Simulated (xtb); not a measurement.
# C2H3AlF2 (SMILES F/C=[C](\F)[AlH2]): GFN1-xTB

Aim: the energy change on altering one bond length of C2H3AlF2 at GFN1-xTB, from 2 runs. 

Program for the calculation: xtb 6.7.1.

7 further runs of the same task are left out: 2 that didn't finish, 5 set aside as unsound or not needed.

## 1. The structure to begin with

The species is C2H3AlF2 (8 atoms), meant as a singlet with charge 0. As SMILES, `F/C=[C](\F)[AlH2]`. The shape is that of a PBE0-D4/def2-TZVP optimisation.

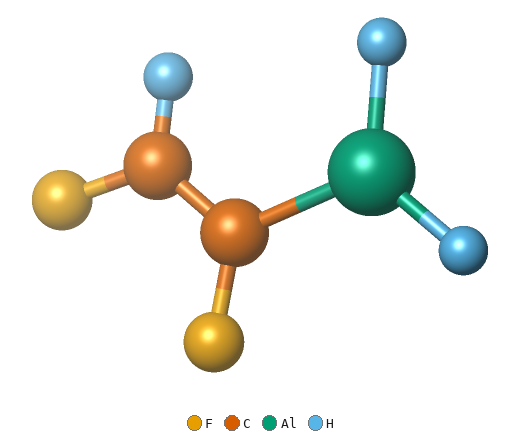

Viewed from a chosen angle; fluorine amber, carbon orange, aluminium teal, hydrogen blue.

## 2. Energy and forces at GFN1-xTB

Contents of .CHRG:

```
0
```

Contents of .UHF:

```
0
```

Contents of input.xyz:

```xyz
8

F      1.088600     0.513900     2.296300
C      0.446900     0.568000     1.135400
C      0.323400    -0.469100     0.305100
F      0.885200    -1.642500     0.668900
Al    -0.643600    -0.264900    -1.373600
H      0.024100     1.541200     0.913900
H     -0.796800    -1.483700    -2.365800
H     -1.235600     1.179700    -1.636200
```

Launch:

```console
$ xtb input.xyz --grad --gfn 1 --json > xtb.out
```

The program printed:

```text
* xtb version 6.7.1
[...]
          :  # basis functions                  32          :
[...]
          :  # electrons                        28          :
[...]
          :  Hamiltonian                  GFN1-xTB          :
[...]
          :  net charge                          0          :
          :  unpaired electrons                  0          :
[...]
   *** convergence criteria satisfied after 10 iterations ***
[...]
         ::                     SUMMARY                     ::
         :::::::::::::::::::::::::::::::::::::::::::::::::::::
         :: total energy             -17.358351711194 Eh    ::
         :: gradient norm              0.024136541430 Eh/a0 ::
         :: HOMO-LUMO gap              4.849835985208 eV    ::
         ::.................................................::
         :: SCC energy               -17.453758921382 Eh    ::
         :: -> electrostatic           0.033394931948 Eh    ::
         :: repulsion energy           0.097413937809 Eh    ::
         :: dispersion energy         -0.002006727622 Eh    ::
         :: halogen bond corr.         0.000000000000 Eh    ::
         :: add. restraining           0.000000000000 Eh    ::
         :: total charge               0.000000000000 e     ::
         :::::::::::::::::::::::::::::::::::::::::::::::::::::
[...]
        14        2.0000           -0.4396100             -11.9624 (HOMO)
        15                         -0.2613818              -7.1126 (LUMO)
[...]
     #   Z sym  total        # sym  WBO       # sym  WBO       # sym  WBO
 ---------------------------------------------------------------------------
     1   9 F    1.114 --     2 C    0.954
     2   6 C    3.873 --     3 C    1.782     1 F    0.954     6 H    0.939
                             5 Al   0.108
     3   6 C    3.753 --     2 C    1.782     4 F    0.923     5 Al   0.843
     4   9 F    1.147 --     3 C    0.923     5 Al   0.108
     5  13 Al   2.831 --     8 H    0.853     7 H    0.853     3 C    0.843
                             2 C    0.108     4 F    0.108
     6   1 H    1.008 --     2 C    0.939
     7   1 H    0.983 --     5 Al   0.853
     8   1 H    0.981 --     5 Al   0.853
 ---------------------------------------------------------------------------
[...]
          | TOTAL ENERGY              -17.358351711194 Eh   |
          | GRADIENT NORM               0.024136541430 Eh/α |
          | HOMO-LUMO GAP               4.849835985208 eV   |
           -------------------------------------------------
[...]
```

Standard error:

```text
normal termination of xtb
```

It took 0.025 s on 1 thread of AMD EPYC 9R45 (Zen 5), shared host.

## 3. The distorted shape, same level

Contents of xcontrol:

```
$chrg 0
$spin 0
$scc
   guess=sad
$end
```

Contents of geo.gen:

```
8 C
 F C Al H
   1  1      1.07007400      0.35832400      2.17174600
   2  2      0.42837400      0.41242400      1.01084600
   3  2      0.32340000     -0.46910000      0.30510000
   4  1      0.88520000     -1.64250000      0.66890000
   5  3     -0.64360000     -0.26490000     -1.37360000
   6  4      0.00557400      1.38562400      0.78934600
   7  4     -0.79680000     -1.48370000     -2.36580000
   8  4     -1.23560000      1.17970000     -1.63620000
```

Launch:

```console
$ xtb geo.gen --grad --iterations 50 --input xcontrol --gfn1 > geo.out 2> xtb.err
```

The program printed:

```text
* xtb version 6.7.1
[...]
[WARNING] Please study the warnings concerning your input carefully
-1- prog_main_parseArguments: The use of '--gfn1' is discouraged, please use '--gfn 1' next time
########################################################################
[...]
          :  # basis functions                  32          :
[...]
          :  # electrons                        28          :
[...]
          :  Hamiltonian                  GFN1-xTB          :
[...]
          :  net charge                          0          :
          :  unpaired electrons                  0          :
[...]
   *** convergence criteria satisfied after 11 iterations ***
[...]
         ::                     SUMMARY                     ::
         :::::::::::::::::::::::::::::::::::::::::::::::::::::
         :: total energy             -17.293198579993 Eh    ::
         :: gradient norm              0.554784757876 Eh/a0 ::
         :: HOMO-LUMO gap              5.708083214216 eV    ::
         ::.................................................::
         :: SCC energy               -17.506706636340 Eh    ::
         :: -> electrostatic           0.038349296691 Eh    ::
         :: repulsion energy           0.215518215808 Eh    ::
         :: dispersion energy         -0.002010159461 Eh    ::
         :: halogen bond corr.         0.000000000000 Eh    ::
         :: add. restraining           0.000000000000 Eh    ::
         :: total charge               0.000000000000 e     ::
         :::::::::::::::::::::::::::::::::::::::::::::::::::::
[...]
        14        2.0000           -0.4454815             -12.1222 (HOMO)
        15                         -0.2357133              -6.4141 (LUMO)
[...]
     #   Z sym  total        # sym  WBO       # sym  WBO       # sym  WBO
 ---------------------------------------------------------------------------
     1   9 F    1.084 --     2 C    0.914
     2   6 C    3.892 --     3 C    1.903     6 H    0.918     1 F    0.914
     3   6 C    3.781 --     2 C    1.903     4 F    0.891     5 Al   0.790
     4   9 F    1.119 --     3 C    0.891     5 Al   0.117
     5  13 Al   2.778 --     8 H    0.851     7 H    0.846     3 C    0.790
                             4 F    0.117
     6   1 H    1.010 --     2 C    0.918
     7   1 H    0.987 --     5 Al   0.846
     8   1 H    0.981 --     5 Al   0.851
 ---------------------------------------------------------------------------
[...]
          | TOTAL ENERGY              -17.293198579993 Eh   |
          | GRADIENT NORM               0.554784757876 Eh/α |
          | HOMO-LUMO GAP               5.708083214216 eV   |
           -------------------------------------------------
[...]
```

Standard error:

```text
normal termination of xtb
```

It took 0.025 s on 1 thread of AMD EPYC 9R45 (Zen 5), shared host.

## 4. Outcome

At GFN1-xTB:

```
                                                         quantity         value
                                        first shape: total energy  -17.35835 Eh
                                       first shape: dipole moment        2.72 D
                                         first shape: HOMO energy     -11.96 eV
                                         first shape: LUMO energy      -7.11 eV
                                       first shape: HOMO–LUMO gap       4.85 eV
                                   first shape: dispersion energy  -5.27 kJ/mol
                            first shape: largest force on an atom    0.568 eV/Å
                                    distorted shape: total energy  -17.29320 Eh
                                   distorted shape: dipole moment        2.96 D
                                     distorted shape: HOMO energy     -12.12 eV
                                     distorted shape: LUMO energy      -6.41 eV
                                   distorted shape: HOMO–LUMO gap       5.71 eV
                               distorted shape: dispersion energy  -5.28 kJ/mol
                        distorted shape: largest force on an atom   20.310 eV/Å
energy change with the C2–C3 bond shortened from 1.334 to 1.134 Å      1.773 eV
```

**Reading.** With the C2–C3 bond shortened from 1.334 to 1.134 Å the energy rises by 1.77 eV (171 kJ/mol). The first shape isn't relaxed at this level, so the change isn't measured from a minimum. The largest force (first shape) is 0.57 eV/Å: the shape isn't a stationary point for this species at this level. Mulliken charges (first shape) run from -0.23 on F1 to +0.38 on Al5. Mulliken charges (distorted shape) run from -0.25 on F1 to +0.40 on Al5.
